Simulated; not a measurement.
# Molecular dynamics, with input and output: C₂H₆AlN (part 3 of 3)

Continued. System: C₂H₆AlN. Method: UKS revPBE-d4/def2-SVP. The geometry comes from this level: PBE0-D4/def2-TZVP.

Geometry of the input (Å):
```
N  -0.9215  0.7122  -0.2124
C  0.4115  0.5183  0.4623
C  0.5030  -1.0121  0.5725
Al 0.4328  -0.3220  -1.2326
H  -1.1052  1.6796  -0.4448
H  -1.7237  0.3239  0.2842
H  0.6035  1.1735  1.3075
H  -0.3016  -1.5253  1.1155
H  1.4768  -1.3433  0.9319
H  0.7077  -0.2559  -2.7812
```

Trajectory as extended XYZ, continued:
```
10
Properties=species:S:1:pos:R:3:forces:R:3 step=31 time_fs=31.0 energy=-10249.60746 temperature=800.2
N    -1.0029    0.7870   -0.1808    2.0394  -0.6852  -0.6441
C     0.4363    0.5339    0.4146   -1.3100  -0.5877   0.4045
C     0.5624   -1.0921    0.6482   -1.9085   2.1920  -2.2608
Al    0.4441   -0.3424   -1.2719    0.8535  -0.0177  -0.5640
H    -1.2041    1.7736   -0.4359    0.1613  -0.5416   0.2307
H    -1.7408    0.3549    0.3596   -0.8392  -0.1045   0.4348
H     0.5963    1.0929    1.3343    0.3172   0.5717   0.2885
H    -0.3511   -1.6085    0.9915   -0.3679   0.0149   0.2749
H     1.3084   -1.1855    1.4037    1.5526  -0.5885   0.3682
H     0.8743   -0.1011   -2.9590   -0.4984  -0.2533   1.4673
10
Properties=species:S:1:pos:R:3:forces:R:3 step=32 time_fs=32.0 energy=-10249.47633 temperature=690.0
N    -0.9990    0.7817   -0.1800    1.4787  -0.3126  -0.5137
C     0.4320    0.5303    0.4115   -1.2365  -0.5808   0.3471
C     0.5686   -1.0875    0.6439   -1.6929   3.0490  -4.0206
Al    0.4425   -0.3419   -1.2673    0.9072  -0.0987  -0.6696
H    -1.1902    1.7822   -0.4291    0.2656  -0.8733   0.2324
H    -1.7758    0.3829    0.3525   -0.4109  -0.0503   0.2692
H     0.6040    1.0655    1.3348    0.3260   0.7714   0.4757
H    -0.3283   -1.5542    0.9364   -1.9415  -0.9202   0.8398
H     1.2645   -1.1793    1.3927    2.7878  -0.7767   1.6733
H     0.8739   -0.1239   -2.9395   -0.4837  -0.2079   1.3664
10
Properties=species:S:1:pos:R:3:forces:R:3 step=33 time_fs=33.0 energy=-10249.42959 temperature=656.0
N    -0.9940    0.7761   -0.1795    0.7497  -0.2806  -0.1985
C     0.4268    0.5263    0.4088   -1.0668  -0.3851   0.5767
C     0.5734   -1.0804    0.6364   -0.8711   3.3899  -4.4324
Al    0.4412   -0.3414   -1.2630    0.9237  -0.1852  -0.7160
H    -1.1736    1.7824   -0.4200    0.3116  -0.8992   0.1524
H    -1.8148    0.4104    0.3479    0.2241   0.0458  -0.0055
H     0.6149    1.0455    1.3398    0.2787   0.8073   0.4013
H    -0.3242   -1.5087    0.8892   -2.9741  -1.5036   1.1634
H     1.2472   -1.1805    1.3976    2.8637  -0.8365   1.9036
H     0.8689   -0.1487   -2.9068   -0.4395  -0.1528   1.1550
10
Properties=species:S:1:pos:R:3:forces:R:3 step=34 time_fs=34.0 energy=-10249.58928 temperature=797.0
N    -0.9885    0.7704   -0.1792    0.1007  -0.4534   0.1173
C     0.4207    0.5219    0.4064   -0.8050  -0.0291   1.0538
C     0.5776   -1.0705    0.6252   -0.3689   2.7786  -3.0998
Al    0.4403   -0.3409   -1.2589    0.8941  -0.2703  -0.6739
H    -1.1541    1.7741   -0.4095    0.3024  -0.6246   0.0014
H    -1.8517    0.4383    0.3432    0.8127   0.0612  -0.2202
H     0.6285    1.0332    1.3487    0.1702   0.7065   0.0965
H    -0.3485   -1.4774    0.8531   -2.4865  -1.3715   1.0928
H     1.2573   -1.1897    1.4209    1.7387  -0.7086   0.8278
H     0.8596   -0.1749   -2.8631   -0.3584  -0.0888   0.8043
10
Properties=species:S:1:pos:R:3:forces:R:3 step=35 time_fs=35.0 energy=-10249.73243 temperature=927.2
N    -0.9829    0.7643   -0.1789   -0.3302  -0.7174   0.3287
C     0.4139    0.5175    0.4050   -0.4844   0.3880   1.6200
C     0.5814   -1.0584    0.6116   -0.6951   1.5796  -1.1588
Al    0.4396   -0.3406   -1.2550    0.8085  -0.3484  -0.4946
H    -1.1317    1.7597   -0.3990    0.2526  -0.1231  -0.1956
H    -1.8808    0.4669    0.3365    1.1966  -0.0336  -0.2977
H     0.6437    1.0276    1.3585    0.0226   0.5443  -0.2960
H    -0.3966   -1.4593    0.8274   -0.8782  -0.8121   0.8190
H     1.2841   -1.2056    1.4521    0.3409  -0.4584  -0.6115
H     0.8469   -0.2021   -2.8115   -0.2332  -0.0188   0.2866
10
Properties=species:S:1:pos:R:3:forces:R:3 step=36 time_fs=36.0 energy=-10249.67608 temperature=882.0
N    -0.9775    0.7578   -0.1782   -0.5295  -0.9210   0.3902
C     0.4067    0.5134    0.4048   -0.1459   0.7655   2.1036
C     0.5847   -1.0450    0.5970   -1.3318   0.3956   0.4033
Al    0.4393   -0.3404   -1.2513    0.6644  -0.4118  -0.1479
H    -1.1068    1.7442   -0.3903    0.1882   0.4307  -0.3945
H    -1.8986    0.4953    0.3268    1.3264  -0.2086  -0.2359
H     0.6592    1.0272    1.3656   -0.1288   0.3932  -0.6251
H    -0.4533   -1.4489    0.8095    0.7094  -0.3060   0.5795
H     1.3142   -1.2261    1.4774   -0.6891  -0.1885  -1.6719
H     0.8320   -0.2295   -2.7571   -0.0633   0.0509  -0.4013
10
Properties=species:S:1:pos:R:3:forces:R:3 step=37 time_fs=37.0 energy=-10249.48997 temperature=715.3
N    -0.9725    0.7506   -0.1774   -0.5313  -0.8456   0.2701
C     0.3994    0.5099    0.4063    0.1800   1.0460   2.3887
C     0.5869   -1.0313    0.5828   -1.8260  -0.5395   1.3951
Al    0.4391   -0.3403   -1.2476    0.4810  -0.4460   0.3220
H    -1.0800    1.7327   -0.3854    0.1347   0.7736  -0.5359
H    -1.9037    0.5217    0.3149    1.2019  -0.4192  -0.0587
H     0.6734    1.0306    1.3666   -0.2521   0.2974  -0.7973
H    -0.5033   -1.4414    0.7972    1.7410  -0.0181   0.4352
H     1.3378   -1.2483    1.4869   -1.2626   0.0427  -2.2251
H     0.8164   -0.2565   -2.7064    0.1334   0.1088  -1.1941
10
Properties=species:S:1:pos:R:3:forces:R:3 step=38 time_fs=38.0 energy=-10249.33159 temperature=570.9
N    -0.9679    0.7428   -0.1763   -0.3515  -0.3416  -0.0432
C     0.3922    0.5072    0.4098    0.4707   1.2099   2.4221
C     0.5877   -1.0180    0.5696   -2.1167  -1.2399   1.9456
Al    0.4392   -0.3404   -1.2438    0.3069  -0.4352   0.7563
H    -1.0519    1.7287   -0.3856    0.0907   0.7052  -0.5732
H    -1.8973    0.5441    0.3024    0.8399  -0.6237   0.2064
H     0.6853    1.0369    1.3600   -0.3246   0.2770  -0.7784
H    -0.5367   -1.4341    0.7890    2.2461   0.0934   0.3571
H     1.3493   -1.2702    1.4750   -1.4730   0.2126  -2.3709
H     0.8021   -0.2824   -2.6671    0.3116   0.1423  -1.9218
10
Properties=species:S:1:pos:R:3:forces:R:3 step=39 time_fs=39.0 energy=-10249.30460 temperature=547.7
N    -0.9634    0.7347   -0.1752   -0.0031   0.4952  -0.4992
C     0.3854    0.5055    0.4152    0.7050   1.2565   2.1999
C     0.5868   -1.0057    0.5579   -2.3109  -1.7460   2.1575
Al    0.4394   -0.3406   -1.2398    0.2055  -0.3749   0.9134
H    -1.0229    1.7313   -0.3913    0.0228   0.2683  -0.5062
H    -1.8828    0.5606    0.2919    0.2980  -0.7831   0.5181
H     0.6940    1.0458    1.3459   -0.3327   0.3370  -0.5748
H    -0.5486   -1.4258    0.7842    2.3840   0.0987   0.3123
H     1.3467   -1.2901    1.4403   -1.3780   0.3007  -2.1818
H     0.7907   -0.3071   -2.6462    0.4094   0.1477  -2.3392
10
Properties=species:S:1:pos:R:3:forces:R:3 step=40 time_fs=40.0 energy=-10249.42098 temperature=657.7
N    -0.9590    0.7270   -0.1745    0.4089   1.3690  -0.9669
C     0.3792    0.5048    0.4223    0.8677   1.1968   1.7662
C     0.5840   -0.9947    0.5480   -2.5318  -2.0227   2.0052
Al    0.4396   -0.3410   -1.2354    0.2153  -0.2815   0.6130
H    -0.9936    1.7366   -0.4018   -0.0996  -0.2918  -0.3761
H    -1.8654    0.5696    0.2863   -0.2711  -0.8612   0.7953
H     0.6996    1.0580    1.3263   -0.2749   0.4669  -0.2294
H    -0.5377   -1.4166    0.7823    2.2299   0.0296   0.2897
H     1.3308   -1.3071    1.3847   -0.9320   0.2572  -1.6293
H     0.7832   -0.3304   -2.6476    0.3877   0.1377  -2.2676
10
Properties=species:S:1:pos:R:3:forces:R:3 step=41 time_fs=41.0 energy=-10249.60153 temperature=826.7
N    -0.9543    0.7201   -0.1745    0.6533   1.9943  -1.2691
C     0.3736    0.5051    0.4309    0.9664   1.0642   1.2240
C     0.5792   -0.9853    0.5397   -2.8341  -1.9446   1.3924
Al    0.4399   -0.3415   -1.2307    0.3163  -0.1832  -0.1180
H    -0.9652    1.7391   -0.4160   -0.2740  -0.7258  -0.2335
H    -1.8506    0.5704    0.2883   -0.6229  -0.8313   0.9167
H     0.7026    1.0746    1.3045   -0.1715   0.6272   0.1670
H    -0.5053   -1.4071    0.7833    1.7271  -0.1323   0.3073
H     1.3061   -1.3218    1.3134   -0.0238  -0.0018  -0.6477
H     0.7795   -0.3524   -2.6707    0.2634   0.1332  -1.7390
10
Properties=species:S:1:pos:R:3:forces:R:3 step=42 time_fs=42.0 energy=-10249.71450 temperature=935.0
N    -0.9491    0.7147   -0.1753    0.5337   2.2176  -1.2712
C     0.3688    0.5062    0.4405    1.0375   0.9298   0.7251
C     0.5720   -0.9775    0.5324   -3.0550  -1.4037   0.3888
Al    0.4403   -0.3420   -1.2261    0.4466  -0.0985  -1.0713
H    -0.9393    1.7346   -0.4325   -0.4714  -0.8890  -0.1186
H    -1.8418    0.5632    0.2991   -0.5768  -0.6897   0.7894
H     0.7040    1.0973    1.2842   -0.0705   0.7387   0.4810
H    -0.4564   -1.3988    0.7871    0.7439  -0.4445   0.4153
H     1.2810   -1.3364    1.2357    1.3166  -0.5063   0.6291
H     0.7782   -0.3732   -2.7106    0.0954   0.1456  -0.9677
10
Properties=species:S:1:pos:R:3:forces:R:3 step=43 time_fs=43.0 energy=-10249.69756 temperature=929.0
N    -0.9436    0.7108   -0.1771    0.0893   2.0145  -0.9713
C     0.3648    0.5081    0.4508    1.1250   0.8909   0.4029
C     0.5625   -0.9708    0.5255   -2.6000  -0.6044  -0.4487
Al    0.4409   -0.3426   -1.2219    0.5484  -0.0268  -2.0190
H    -0.9180    1.7216   -0.4501   -0.6574  -0.7293  -0.0605
H    -1.8384    0.5494    0.3175   -0.1925  -0.4653   0.4386
H     0.7046    1.1272    1.2685   -0.0294   0.7065   0.5928
H    -0.4002   -1.3948    0.7950   -0.7528  -0.9579   0.6801
H     1.2685   -1.3560    1.1638    2.5296  -0.9994   1.5725
H     0.7779   -0.3926   -2.7598   -0.0603   0.1713  -0.1875
10
Properties=species:S:1:pos:R:3:forces:R:3 step=44 time_fs=44.0 energy=-10249.64382 temperature=887.7
N    -0.9379    0.7082   -0.1794   -0.4539   1.4595  -0.4864
C     0.3617    0.5107    0.4613    1.2423   1.0082   0.2820
C     0.5507   -0.9646    0.5182   -0.9784  -0.2314  -0.3553
Al    0.4417   -0.3432   -1.2184    0.5955   0.0454  -2.8219
H    -0.9028    1.7016   -0.4684   -0.8050  -0.2692  -0.0760
H    -1.8369    0.5311    0.3402    0.2903  -0.2103  -0.0066
H     0.7050    1.1638    1.2584   -0.0749   0.4836   0.4803
H    -0.3512   -1.4000    0.8094   -2.2997  -1.5482   1.0678
H     1.2802   -1.3851    1.1069    2.6599  -0.9378   1.4550
H     0.7769   -0.4105   -2.8109   -0.1761   0.2001   0.4612
10
Properties=species:S:1:pos:R:3:forces:R:3 step=45 time_fs=45.0 energy=-10249.65127 temperature=896.6
N    -0.9326    0.7067   -0.1822   -0.8867   0.7288   0.0313
C     0.3596    0.5141    0.4721    1.3647   1.2443   0.2690
C     0.5382   -0.9585    0.5105    0.8502  -0.8648   0.7070
Al    0.4427   -0.3438   -1.2159    0.5907   0.1283  -3.4246
H    -0.8954    1.6789   -0.4874   -0.9016   0.3627  -0.1524
H    -1.8326    0.5107    0.3628    0.6597   0.0220  -0.4116
H     0.7047    1.2052    1.2529   -0.1808   0.1153   0.2356
H    -0.3240   -1.4200    0.8341   -2.8414  -1.7474   1.2710
H     1.3174   -1.4234    1.0638    1.5941  -0.2135   0.5387
H     0.7743   -0.4264   -2.8577   -0.2490   0.2243   0.9359
10
Properties=species:S:1:pos:R:3:forces:R:3 step=46 time_fs=46.0 energy=-10249.68622 temperature=928.5
N    -0.9279    0.7056   -0.1849   -1.1080   0.1153   0.4284
C     0.3586    0.5185    0.4832    1.4556   1.4733   0.2383
C     0.5264   -0.9531    0.5035    1.5562  -2.3128   2.1645
Al    0.4439   -0.3443   -1.2146    0.5482   0.2173  -3.8070
H    -0.8966    1.6597   -0.5079   -0.9508   0.8994  -0.2223
H    -1.8220    0.4906    0.3815    0.8195   0.1929  -0.6944
H     0.7027    1.2478    1.2497   -0.2912  -0.2897  -0.0097
H    -0.3240   -1.4567    0.8710   -1.9431  -1.2017   0.9743
H     1.3700   -1.4637    1.0257    0.2003   0.6644  -0.3205
H     0.7693   -0.4403   -2.8957   -0.2866   0.2417   1.2483
10
Properties=species:S:1:pos:R:3:forces:R:3 step=47 time_fs=47.0 energy=-10249.66071 temperature=909.3
N    -0.9239    0.7047   -0.1873   -1.0993  -0.0661   0.5560
C     0.3588    0.5241    0.4945    1.4875   1.5518   0.1068
C     0.5157   -0.9496    0.4981    1.3805  -3.7775   3.4293
Al    0.4454   -0.3448   -1.2147    0.4794   0.2974  -3.9542
H    -0.9069    1.6491   -0.5306   -0.9593   1.0418  -0.1801
H    -1.8034    0.4722    0.3936    0.7473   0.2812  -0.8161
H     0.6978    1.2877    1.2463   -0.3583  -0.6250  -0.1631
H    -0.3426   -1.5051    0.9173   -0.4950  -0.2551   0.3490
H     1.4247   -1.4978    0.9845   -0.8854   1.2984  -0.7527
H     0.7616   -0.4519   -2.9218   -0.2976   0.2532   1.4252
10
Properties=species:S:1:pos:R:3:forces:R:3 step=48 time_fs=48.0 energy=-10249.58111 temperature=842.0
N    -0.9207    0.7036   -0.1894   -0.8812   0.2842   0.3344
C     0.3602    0.5310    0.5059    1.4444   1.3887  -0.1582
C     0.5062   -0.9491    0.4955    1.0788  -4.6406   4.1682
Al    0.4469   -0.3452   -1.2162    0.3890   0.3574  -3.8564
H    -0.9264    1.6484   -0.5551   -0.9156   0.7060   0.0279
H    -1.7777    0.4564    0.3980    0.4405   0.2762  -0.7546
H     0.6895    1.3217    1.2414   -0.3575  -0.8220  -0.1873
H    -0.3661   -1.5561    0.9671    0.6340   0.5732  -0.2434
H     1.4709   -1.5195    0.9360   -1.5448   1.6171  -0.8192
H     0.7509   -0.4610   -2.9342   -0.2876   0.2598   1.4886
10
Properties=species:S:1:pos:R:3:forces:R:3 step=49 time_fs=49.0 energy=-10249.52324 temperature=793.2
N    -0.9180    0.7028   -0.1912   -0.4943   0.9612  -0.1789
C     0.3627    0.5390    0.5171    1.3169   0.9682  -0.5606
C     0.4975   -0.9523    0.4963    0.8985  -4.7970   4.3619
Al    0.4487   -0.3454   -1.2191    0.2766   0.3983  -3.5150
H    -0.9547    1.6545   -0.5793   -0.7992   0.1088   0.3399
H    -1.7477    0.4433    0.3951   -0.0836   0.1731  -0.5058
H     0.6778    1.3479    1.2347   -0.2853  -0.8495  -0.0796
H    -0.3835   -1.6017    1.0147    1.2732   1.1032  -0.6545
H     1.5025   -1.5258    0.8795   -1.8433   1.6730  -0.6548
H     0.7375   -0.4677   -2.9325   -0.2596   0.2608   1.4475
10
Properties=species:S:1:pos:R:3:forces:R:3 step=50 time_fs=50.0 energy=-10249.53712 temperature=810.9
N    -0.9157    0.7026   -0.1931   -0.0326   1.6444  -0.8016
C     0.3663    0.5478    0.5280    1.1054   0.3345  -1.0838
C     0.4895   -0.9594    0.5005    0.7544  -4.3886   4.1311
Al    0.4505   -0.3455   -1.2232    0.1396   0.4293  -2.9418
H    -0.9908    1.6616   -0.6004   -0.6095  -0.4438   0.6364
H    -1.7185    0.4318    0.3873   -0.7251  -0.0104  -0.1291
H     0.6633    1.3661    1.2272   -0.1538  -0.7081   0.1426
H    -0.3887   -1.6368    1.0561    1.5601   1.3788  -0.8993
H     1.5165   -1.5160    0.8166   -1.8246   1.5108  -0.3486
H     0.7216   -0.4719   -2.9168   -0.2137   0.2532   1.2941
```

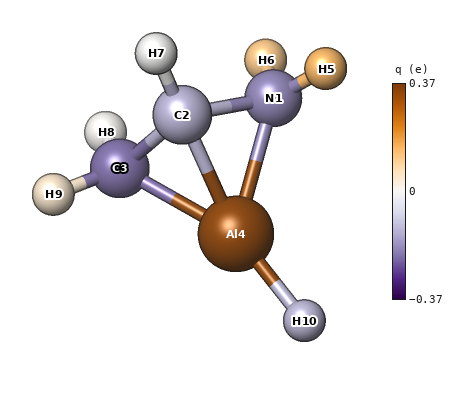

**Figure 1.** Mulliken charges, as the colour of each atom (ball-and-stick view, seen at a tilt; atoms are numbered from 1 in the order of the input). By element: N −0.20, C −0.23 to −0.13, Al +0.35 and H −0.12 to +0.15 e.

Summary:

| quantity | value |
| --- | --- |
| outcome | finished |
| mean temperature over the second half | 770 K |
| trajectory | 50 steps, 50 fs |
| ensemble | nvt_nose_hoover |
| temperature in the input | 1500 K |
| time step | 1 fs |
| potential energy (last step) | −10249.5372 eV |
| mean-field energy (last step) | −10248.9421 eV |
| dispersion energy (last step) | −0.5951 eV |
| SCF solution under orbital rotations (last step) | stable |
| largest force (length of the vector) (last step) | 6.074 eV/Å |
| dipole moment (last step) | 2.46 D |
| wall time | 89 s (CPU time 2.9 min) |
| peak memory | 0.16 GiB |

Remarks:

So short a trajectory is not equilibrated. The mean temperature stays far from the 1500 K of the thermostat over the second half: the run isn't equilibrated.

Hardware used: 2 threads of AMD EPYC 7B13. The host was shared, and the program was a development build.
